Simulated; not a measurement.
# TaN (Fm-3m) under uniaxial strain along [110]

Wanted: the shifts of the zone-centre modes of TaN (Fm-3m) with strain.

Program: an electronic-structure code. Level of theory: DFT PBEsol, scalar-relativistic, plane waves, PAW; PAW set soft_1. Results are calculated unless marked as measured.

### 1. The structure

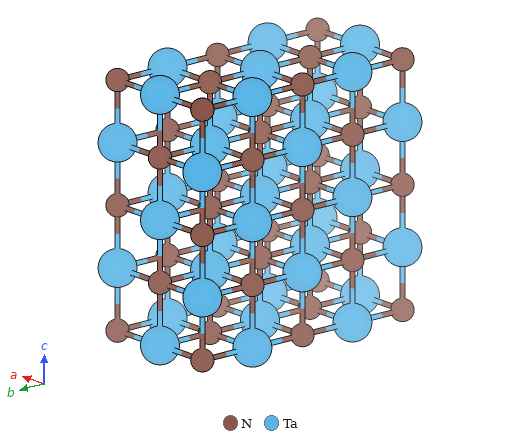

Start, viewed from a free direction; nitrogen brown, tantalum blue. 1×2×2 cells are drawn. This picture shows the conventional cell, with its axes. Some periodic images of atoms are drawn too.

### 2. Bringing the structure to rest

Harmonic phonons are second derivatives at a point where the forces vanish, and they are wanted at zero stress, so atoms and cell are relaxed first.

Input file input.yaml:

```yaml
crystal:
  lattice:
    - [0.0, 2.179, 2.179]
    - [2.179, 0.0, 2.179]
    - [2.179, 2.179, 0.0]
  atoms:
    - { symbol: "N", position: [0.0, 0.0, 0.0] }
    - { symbol: Ta, position: [0.5, 0.5, 0.5] }
kpoints:
  mp_grid: { grid: [16, 16, 16] }
hamiltonian:
  xc: pbesol
  pseudopotentials: { kind: paw, paw: { folder: soft_1 }, xc_functional: pbe }
scf:
  occupations: { method: gaussian, width: 0.1 }
output:
  forces: true
  stress: true
  eigenvalues: true
relax:
  adjacent_minimum: "off"
  f_tol: 0.005
  max_steps: 80
  cell: { stress_tol: 0.05 }
```

Launch:

```console
$ dft run input.yaml --threads 4 --pin off --max-ram 10240MiB --backend cpu --events-out ev --progress --plain --runs-dir out
```

Numbers of over 12 decimals in the logs are rounded to 6 here.

The program printed:

```text
Engine: dft, aarch64-unknown-linux-gnu
Pseudopotentials: kind: paw
Pseudopotential: N, paw, valence charge 5, recommended cutoff 420 eV (normal), soft_1/N.paw
Pseudopotential: Ta, paw, valence charge 13, recommended cutoff 420 eV (normal), soft_1/Ta.paw
Functional definition: PBEsol
  exchange = pbesol_x
  correlation = pbesol_c
Crystal: 2 atoms, lattice volume = 20.692 Å³
Basis set: ecut = 420 eV, 411 PW (Γ), exchange–correlation on 48×48×48 points (8 copies of the dense FFT grid, shifted against one another)
Bands: 13, of which v1, the nominal top of the filled ones, is band 9 counted from 1 (8 counted from 0)
Symmetry: 48 space group operations
Space group: Fm-3m (ITA 225), of the structure as read, at distance tolerance 2.7e-5 Å
k-points: 145 of 4096
Non-local potential: N, projectors of the file, l = 0: 2, l = 1: 2, l = 2: 1
Non-local potential: Ta, projectors of the file, l = 0: 3, l = 1: 2, l = 2: 2, l = 3: 1
PAW form: soft (Blöchl's): semilocal exchange-correlation on the pseudo side does not see the compensation charge
PAW frozen core: N, regenerated for the run's functional, and the local potential with it (the file was generated under x = pbe(κ = 0.804, μ = 0.219515), c = pbe(β = 0.066725))
PAW frozen core: Ta, regenerated for the run's functional, and the local potential with it (the file was generated under x = pbe(κ = 0.804, μ = 0.219515), c = pbe(β = 0.066725))
PAW one-centre angular grid: N, 110 points (default); XC on 64 Gauss nodes
PAW one-centre angular grid: Ta, 590 points (default); XC on 64 Gauss nodes
Initial density: superposition of atomic densities (chi_scale 0.1, normalization cell, long waves kept (reshape's long-wave potential 0.00 eV rms))
Initial wavefunctions: pseudopotential atomic-orbital guess
Functional: x = pbesol(κ = 0.804, μ = 0.123457), c = pbesol(β = 0.046)
SCF iter   1: F=—  HF=-10188.073481 eV  |F-HF|=—  |Δ(HF+E_count)|=         —  Δρ=4.94e-2  dr2=5.00e-1  ethr=3.10e-3  ⟨swp⟩=5.1  Hψ=19793  notcnv=0
automatic band count: the SCF goes on with 17 bands, as 13 were too few: the levels above may hold too much charge
preconditioner: auto → none  [metal: Δε(μ)=0.012 eV  Ē_g=16.147 eV  σ=0.100 eV  W_gap=0.07  n_scr=8 (ndim 8)  ℏωp=25.8 eV  f_vac=0.000  D(μ)=1.01/eV (n_scr^D=14)  sad-step TF]
SCF iter   2: F=—  HF=-10188.044158 eV  |F-HF|=—  |Δ(HF+E_count)|=   2.93e-2  Δρ=3.53e-2  dr2=2.91e-1  ethr=2.78e-3  ⟨swp⟩=1.0  Hψ=3625  notcnv=0  defer=4
SCF iter   3: F=—  HF=-10187.978346 eV  |F-HF|=—  |Δ(HF+E_count)|=   6.58e-2  Δρ=3.03e-3  dr2=4.07e-4  ethr=1.61e-3  ⟨swp⟩=2.4  Hψ=3333  notcnv=0  defer=26
SCF iter   4: F=—  HF=-10187.978732 eV  |F-HF|=—  |Δ(HF+E_count)|=   3.86e-4  Δρ=5.72e-4  dr2=8.14e-5  ethr=2.26e-6  ⟨swp⟩=2.6  Hψ=4430  notcnv=0  defer=267
SCF iter   5: F=—  HF=-10187.978716 eV  |F-HF|=—  |Δ(HF+E_count)|=   1.61e-5  Δρ=4.25e-5  dr2=2.37e-7  ethr=4.52e-7  ⟨swp⟩=2.1  Hψ=2617  notcnv=0  defer=286
SCF iter   6: F=-10187.978716 eV  HF=-10187.978716 eV  |F-HF|=3.65e-9  |Δ(HF+E_count)|=   8.23e-8  Δρ=5.57e-6  dr2=4.77e-9  ethr=5.56e-10  ⟨swp⟩=8.2  Hψ=11347  notcnv=0
SCF 1 converged in 6 iterations: F = -10187.978716 eV  dr2 = 4.77e-9
  greatest PAW one-centre occupation: 0.999 electrons in one spin orbital (limit 2), on the Ta atom at site 1 (counted from 0), in its partial waves of l = 0
relax step   1: F+E_penalty+E_count = -10187.97871593 eV  Δ(F+E_penalty+E_count) = +0.000e0 eV  max|allowed force component| = 1.712e-29 eV/Å  Δτ_max = 0.0000 Å  P = +4.236 GPa  Ω = 20.692 Å³  (6 SCF iters, dr2 threshold 1.00e-7 eV, accepted)
Crystal: 2 atoms, lattice volume = 21.021 Å³
Bands: 17, of which v1, the nominal top of the filled ones, is band 9 counted from 1 (8 counted from 0)
Initial density: handed on by an earlier stage of this run
Initial wavefunctions: those handed on with the density
iter 1 solved again at ethr=8.97e-6 eV; its pass at ethr=3.10e-3 eV (dr2=1.61e-3 eV) is discarded
SCF iter   1: F=—  HF=-10187.981179 eV  |F-HF|=—  |Δ(HF+E_count)|=         —  Δρ=2.69e-3  dr2=1.54e-3  ethr=8.97e-6  ⟨swp⟩=1.0  Hψ=12270  notcnv=0
preconditioner: auto → none  [metal: Δε(μ)=0.013 eV  Ē_g=15.670 eV  σ=0.100 eV  W_gap=0.07  n_scr=8 (ndim 8)  ℏωp=25.6 eV  f_vac=0.000  D(μ)=1.13/eV (n_scr^D=14)]
SCF iter   2: F=—  HF=-10187.980846 eV  |F-HF|=—  |Δ(HF+E_count)|=   3.33e-4  Δρ=1.07e-3  dr2=2.79e-4  ethr=8.55e-6  ⟨swp⟩=1.0  Hψ=2465  notcnv=0
SCF iter   3: F=—  HF=-10187.980774 eV  |F-HF|=—  |Δ(HF+E_count)|=   7.20e-5  Δρ=1.23e-4  dr2=2.58e-6  ethr=1.55e-6  ⟨swp⟩=1.2  Hψ=2536  notcnv=0
SCF iter   4: F=—  HF=-10187.980776 eV  |F-HF|=—  |Δ(HF+E_count)|=   2.42e-6  Δρ=1.64e-5  dr2=4.75e-8  ethr=1.43e-8  ⟨swp⟩=1.1  Hψ=2511  notcnv=0
iter 5 did not close the SCF: its close was put off for the readings that it lacked (scf_convergence_deferred on its scf_iter line)
SCF iter   5: F=-10187.980776 eV  HF=-10187.980776 eV  |F-HF|=2.31e-10  |Δ(HF+E_count)|=   3.84e-9  Δρ=1.87e-6  dr2=4.67e-10  ethr=2.64e-10  ⟨swp⟩=2.2  Hψ=3013  notcnv=0
SCF iter   6: F=-10187.980776 eV  HF=-10187.980776 eV  |F-HF|=0.00e0  |Δ(HF+E_count)|=  5.46e-12  Δρ=2.42e-7  dr2=8.85e-12  ethr=2.60e-12  ⟨swp⟩=1.2  Hψ=6286  notcnv=0
SCF 2 converged in 6 iterations: F = -10187.980776 eV  dr2 = 8.85e-12
relax step   2: F+E_penalty+E_count = -10187.98077632 eV  Δ(F+E_penalty+E_count) = -2.060e-3 eV  max|allowed force component| = 1.111e-29 eV/Å  Δτ_max = 0.0000 Å  P = -1.541 GPa  Ω = 21.021 Å³  energy of the carried Pulay correction = -6.216e-4 eV  (6 SCF iters, dr2 threshold 2.00e-7 eV, accepted)
Crystal: 2 atoms, lattice volume = 20.932 Å³
iter 1 solved again at ethr=6.14e-7 eV; its pass at ethr=3.10e-3 eV (dr2=1.11e-4 eV) is discarded
SCF iter   1: F=—  HF=-10187.981409 eV  |F-HF|=—  |Δ(HF+E_count)|=         —  Δρ=7.09e-4  dr2=1.06e-4  ethr=6.14e-7  ⟨swp⟩=1.0  Hψ=11400  notcnv=0
preconditioner: auto → none  [metal: Δε(μ)=0.016 eV  Ē_g=15.739 eV  σ=0.100 eV  W_gap=0.09  n_scr=8 (ndim 8)  ℏωp=25.7 eV  f_vac=0.000  D(μ)=1.13/eV (n_scr^D=14)]
SCF iter   2: F=—  HF=-10187.981384 eV  |F-HF|=—  |Δ(HF+E_count)|=   2.46e-5  Δρ=2.80e-4  dr2=1.91e-5  ethr=5.90e-7  ⟨swp⟩=1.0  Hψ=2465  notcnv=0
iter 3 did not close the SCF: its close was put off for the readings that it lacked (scf_convergence_deferred on its scf_iter line)
SCF iter   3: F=-10187.981379 eV  HF=-10187.981379 eV  |F-HF|=1.08e-7  |Δ(HF+E_count)|=   4.88e-6  Δρ=3.24e-5  dr2=1.79e-7  ethr=1.06e-7  ⟨swp⟩=1.2  Hψ=2544  notcnv=0
iter 4 did not close the SCF: its close was put off for the readings that it lacked (scf_convergence_deferred on its scf_iter line)
SCF iter   4: F=-10187.981379 eV  HF=-10187.981379 eV  |F-HF|=1.88e-9  |Δ(HF+E_count)|=   4.59e-8  Δρ=4.29e-6  dr2=3.18e-9  ethr=9.95e-10  ⟨swp⟩=1.1  Hψ=2508  notcnv=0
iter 5 did not close the SCF: its close was put off for the readings that it lacked (scf_convergence_deferred on its scf_iter line)
SCF iter   5: F=-10187.981379 eV  HF=-10187.981379 eV  |F-HF|=1.82e-11  |Δ(HF+E_count)|=  2.58e-10  Δρ=4.91e-7  dr2=3.22e-11  ethr=1.76e-11  ⟨swp⟩=2.3  Hψ=3059  notcnv=0
SCF iter   6: F=-10187.981379 eV  HF=-10187.981379 eV  |F-HF|=3.64e-12  |Δ(HF+E_count)|=  1.82e-12  Δρ=6.47e-8  dr2=6.29e-13  ethr=1.00e-12  ⟨swp⟩=1.0  Hψ=5510  notcnv=0
SCF 3 converged in 6 iterations: F = -10187.981379 eV  dr2 = 6.29e-13
relax step   3: F+E_penalty+E_count = -10187.98137930 eV  Δ(F+E_penalty+E_count) = -6.030e-4 eV  max|allowed force component| = 4.391e-29 eV/Å  Δτ_max = 0.0000 Å  P = -0.030 GPa  Ω = 20.932 Å³  energy of the carried Pulay correction = -4.549e-4 eV  (6 SCF iters, dr2 threshold 2.00e-7 eV, accepted)
Initial wavefunctions: pseudopotential atomic-orbital guess (no wavefunctions were taken with the density)
iter 1 solved again at ethr=2.37e-8 eV; its pass at ethr=3.10e-3 eV (dr2=4.27e-6 eV) is discarded
SCF iter   1: F=—  HF=-10187.981854 eV  |F-HF|=—  |Δ(HF+E_count)|=         —  Δρ=5.33e-5  dr2=8.75e-8  ethr=2.37e-8  ⟨swp⟩=3.0  Hψ=17273  notcnv=0
preconditioner: auto → none  [metal: Δε(μ)=0.015 eV  Ē_g=15.736 eV  σ=0.100 eV  W_gap=0.09  n_scr=8 (ndim 8)  ℏωp=25.7 eV  f_vac=0.000  D(μ)=1.12/eV (n_scr^D=14)]
SCF iter   2: F=—  HF=-10187.981853 eV  |F-HF|=—  |Δ(HF+E_count)|=   5.38e-7  Δρ=2.54e-5  dr2=1.60e-8  ethr=4.86e-10  ⟨swp⟩=2.1  Hψ=3241  notcnv=0
SCF iter   3: F=—  HF=-10187.981853 eV  |F-HF|=—  |Δ(HF+E_count)|=   2.00e-8  Δρ=2.20e-6  dr2=1.87e-10  ethr=8.92e-11  ⟨swp⟩=2.0  Hψ=3066  notcnv=0
iter 4 did not close the SCF: its close was put off for the readings that it lacked (scf_convergence_deferred on its scf_iter line)
SCF iter   4: F=-10187.981853 eV  HF=-10187.981853 eV  |F-HF|=1.82e-12  |Δ(HF+E_count)|=  2.00e-10  Δρ=8.79e-8  dr2=1.02e-12  ethr=1.04e-12  ⟨swp⟩=2.0  Hψ=3749  notcnv=0
iter 5 did not close the SCF: its close was put off for the readings that it lacked (scf_convergence_deferred on its scf_iter line)
SCF iter   5: F=-10187.981853 eV  HF=-10187.981853 eV  |F-HF|=3.64e-12  |Δ(HF+E_count)|=    0.00e0  Δρ=2.18e-8  dr2=4.34e-14  ethr=1.00e-12  ⟨swp⟩=1.0  Hψ=2465  notcnv=0
iter 6 did not close the SCF: its close was put off for the readings that it lacked (scf_convergence_deferred on its scf_iter line)
SCF iter   6: F=-10187.981853 eV  HF=-10187.981853 eV  |F-HF|=0.00e0  |Δ(HF+E_count)|=  1.82e-12  Δρ=1.89e-9  dr2=6.23e-16  ethr=1.00e-12  ⟨swp⟩=1.0  Hψ=2465  notcnv=0
iter 7 did not close the SCF: its close was put off for the readings that it lacked (scf_convergence_deferred on its scf_iter line)
SCF iter   7: F=-10187.981853 eV  HF=-10187.981853 eV  |F-HF|=5.46e-12  |Δ(HF+E_count)|=  1.82e-12  Δρ=2.64e-10  dr2=5.42e-18  ethr=1.00e-12  ⟨swp⟩=1.0  Hψ=2465  notcnv=0
SCF iter   8: F=-10187.981853 eV  HF=-10187.981853 eV  |F-HF|=5.46e-12  |Δ(HF+E_count)|=    0.00e0  Δρ=5.52e-11  dr2=6.52e-19  ethr=1.00e-12  ⟨swp⟩=1.1  Hψ=5519  notcnv=0
SCF 4 converged in 8 iterations: F = -10187.981853 eV  dr2 = 6.52e-19
relax step   4: F+E_penalty+E_count = -10187.98185303 eV  Δ(F+E_penalty+E_count) = -4.737e-4 eV  max|allowed force component| = 4.102e-29 eV/Å  Δτ_max = 0.0000 Å  P = +0.008 GPa  Ω = 20.932 Å³  stress off target by 8.24e-3 GPa  SCF on the basis re-selected at this cell (its energy is not comparable with the rows above)  (8 SCF iters)
basis re-selected at this cell: Δ(F+E_penalty+E_count) = -4.737e-4 eV, ΔP = +0.038 GPa vs the last step (what re-selecting the basis moved, of the pressure what is left beyond the Pulay correction that the steps carried, after the strain that the cell walked since its last selection, with what the two solves' SCF thresholds leave and, on support functions, any second-order correction that the steps lacked; it is no m [...]
SCF converged after 8 iterations
Free energy (F): -10187.981853 eV
Harris-Foulkes:  -10187.981853 eV  (|F-HF|=5.46e-12)
Internal energy: -10187.976229 eV  (E = F + TS)
E sigma→0 (E₀):  -10187.979041 eV
Entropy (-TS):   -0.005624 eV (-2.812 meV/atom)
Fermi energy:    21.773636 eV
--- Per-component energies (eV) ---
  E_band       = -42.609839
  E_kinetic    = 525.707574
  E_local      = -559.869511  (includes V_loc(G=0)·N_el)
  E_nonlocal   = 26.490578
  E_hartree    = 200.550699
  E_xc         = -379.388000
  E_vxc        = -310.726173  (∫ρ·V_xc dr)
  E_paw        = -8304.726671  (= ΣΔE_a)
  E_vpaw       = -125.314594  (= ΣTr[D̂ρ^β])
  E_aug_tail   = 0.000890  (compensation charges beyond the density's cutoff)
  E_ewald      = -1696.983598
  E_core_change = 0.241812  (= ΣΔE_core)
  E_smearing   = -0.005624  (= −TS)
  E_closure    = 0.000000  (closes the sum)
  Σ components = -10187.981853   (vs F -10187.981853, Δ=0.00e0)
--- Forces (eV/Å), atoms counted from 1 ---
  atom   1  N     -0.00000000     0.00000000    -0.00000000
  atom   2  Ta     0.00000000    -0.00000000     0.00000000
  max |Σ_I F_I| component: 6.94e-29 eV/Å
--- Stress (GPa, compression-positive) ---
        0.008238      -0.000000      -0.000000
       -0.000000       0.008238      -0.000000
       -0.000000      -0.000000       0.008238
  P = ⅓ Tr σ = 0.0082 GPa (0.082 kbar)
--- Band table (eV; the first three rows and the last of 145) ---
  k-point 0: bands = [... 5 lower, 17.9266, 17.9266, 17.9266, 19.6248, 19.6248, 19.6248, 21.8338, 21.8338, ... 4 higher]
  k-point 1: bands = [... 5 lower, 17.4075, 17.5759, 17.5759, 19.7867, 19.7867, 19.8588, 22.2368, 22.2368, ... 4 higher]
  k-point 2: bands = [... 5 lower, 16.3580, 16.8532, 16.8532, 20.1626, 20.1626, 20.2033, 23.2145, 23.2145, ... 4 higher]
  k-point 144: bands = [... 5 lower, 14.2218, 14.9458, 14.9458, 21.5924, 21.5924, 25.4774, 26.0133, 26.4137, ... 4 higher]
--- Relaxed structure (3 steps of the walk, 3 accepted, 1 SCFs on fresh bases) ---
  F+E_penalty+E_count = -10187.98185303 eV   max|allowed force component| = 4.102e-29 eV/Å   (the final SCF, on the basis selected at the relaxed cell)
  cell:  # Å, volume = 20.9320 Å³
    - [0, 2.187394, 2.187394]
    - [2.187394, 0, 2.187394]
    - [2.187394, 2.187394, 0]
  atoms:
    - { symbol: N, position: [0, 0, 0] }
    - { symbol: Ta, position: [0.500000, 0.500000, 0.500000] }
```

The job ended after 3.2 s (4 threads of Arm Neoverse V2, shared host; peak memory 0.38 GiB).

Relaxation path:

```csv
step,energy less that of the first step (eV),largest force component (eV/Å),pressure (GPa),volume (Å³)
1,0.0000,0.0000,4.24,20.69
2,-0.0021,0.0000,-1.54,21.02
3,-0.0027,0.0000,-0.03,20.93
4*,-0.0031,0.0000,0.01,20.93
```

Relaxation steps marked * repeat the geometry before them on a plane-wave basis chosen anew for their cell, so energy and pressure can jump there.

The run keeps the 48 symmetry operations that it works with, so distortions that break them were not tested.

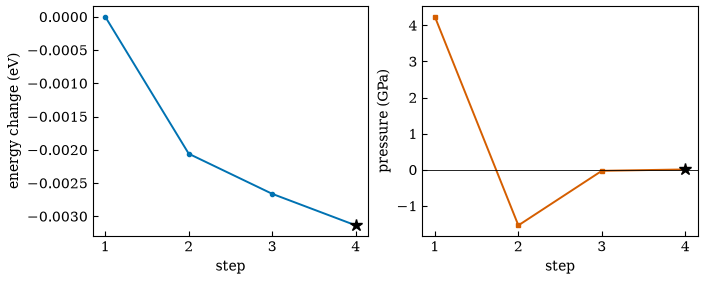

Energy and pressure along the relaxation. Stars mark steps on a basis chosen anew.

```csv
"conventional cell, symmetrised",before,after,change
a (Å),4.358,4.375,+0.4 %
b (Å),4.358,4.375,+0.4 %
c (Å),4.358,4.375,+0.4 %
volume (Å³/atom),10.35,10.47,+1.2 %
```

The relaxed structure:

```cif
data_structure
_symmetry_space_group_name_H-M 'P 1'
_symmetry_Int_Tables_number 1
_cell_length_a 3.0934
_cell_length_b 3.0934
_cell_length_c 3.0934
_cell_angle_alpha 60.000
_cell_angle_beta 60.000
_cell_angle_gamma 60.000
_cell_volume 20.93
loop_
_atom_site_label
_atom_site_type_symbol
_atom_site_fract_x
_atom_site_fract_y
_atom_site_fract_z
_atom_site_occupancy
N1 N 0.00000 0.00000 0.00000 1
Ta2 Ta 0.50000 0.50000 0.50000 1
```

This step gave:

- pressure: 0.008238 GPa
- volume per atom: 10.47 Å³
- gap on the k-mesh: 0 eV

In this step the volume went from 10.35 to 10.47 Å³/atom.

### 3. Tight relaxation

Phonons need small forces and stress, so the relaxation is finished with tight tolerances on 16×16×16 k points.

input.yaml, the sections that differ from step 2:

```yaml
crystal:
  lattice:
    - [0.0, 2.1873937246, 2.1873937246]
    - [2.1873937246, 0.0, 2.1873937246]
    - [2.1873937246, 2.1873937246, 0.0]
  atoms:
    - { symbol: "N", position: [0.0, 0.0, 0.0] }
    - { symbol: Ta, position: [0.5, 0.5, 0.5] }
scf:
  occupations: { method: methfessel_paxton, width: 0.2 }
relax:
  adjacent_minimum: "off"
  f_tol: 0.001
  max_steps: 60
  cell: { stress_tol: 0.01 }
# kpoints, hamiltonian, output: as in step 2
```

The program printed:

```text
[...]
Crystal: 2 atoms, lattice volume = 20.932 Å³
Basis set: ecut = 420 eV, 411 PW (Γ), exchange–correlation on 48×48×48 points (8 copies of the dense FFT grid, shifted against one another)
Bands: 13, of which v1, the nominal top of the filled ones, is band 9 counted from 1 (8 counted from 0)
Symmetry: 48 space group operations
[...]
k-points: 145 of 4096
[...]
k-point 144: bands = [... 5 lower, 14.2220, 14.9459, 14.9459, 21.5923, 21.5923, 25.4771, 26.0131, 26.4135, ... 4 higher]
--- Relaxed structure (1 steps of the walk, 1 accepted, 1 SCFs on fresh bases) ---
[...]
cell:  # Å, volume = 20.9320 Å³
    - [0.0, 2.1873937246, 2.1873937246]
    - [2.1873937246, 0.0, 2.1873937246]
    - [2.1873937246, 2.1873937246, 0.0]
  atoms:
    - { symbol: N, position: [0.0, 0.0, 0.0] }
    - { symbol: Ta, position: [0.5, 0.5, 0.5] }
[key lines of the parts left out:]
SCF converged after 4 iterations
Free energy (F): -10187.980118 eV
Fermi energy:    21.773464 eV
P = ⅓ Tr σ = -0.0029 GPa (-0.029 kbar)
```

Run time: 1.8 s. Hardware: 4 threads; peak memory 0.34 GiB.

Little changed from the start: no atom moved by 0.005 Å and no cell edge by 0.1 %.

Numbers from this step:

| Quantity | Value |
| --- | --- |
| pressure | -0.002937 GPa |

The forces vanish by symmetry and the pressure is -0.003 GPa, within the tolerances set. The cell now holds 10.47 Å³/atom.

[end of part 1 of 2]

[Logs are printed without paths, hosts, clocks, repeated set-up lines and the standing remarks that a program may print on its own settings, such as how far it seeks lower states.]

[Hosts, paths, dates, database ids (printed as entryN), source tags and the programs' standing remarks are cut or masked in the printed files.]
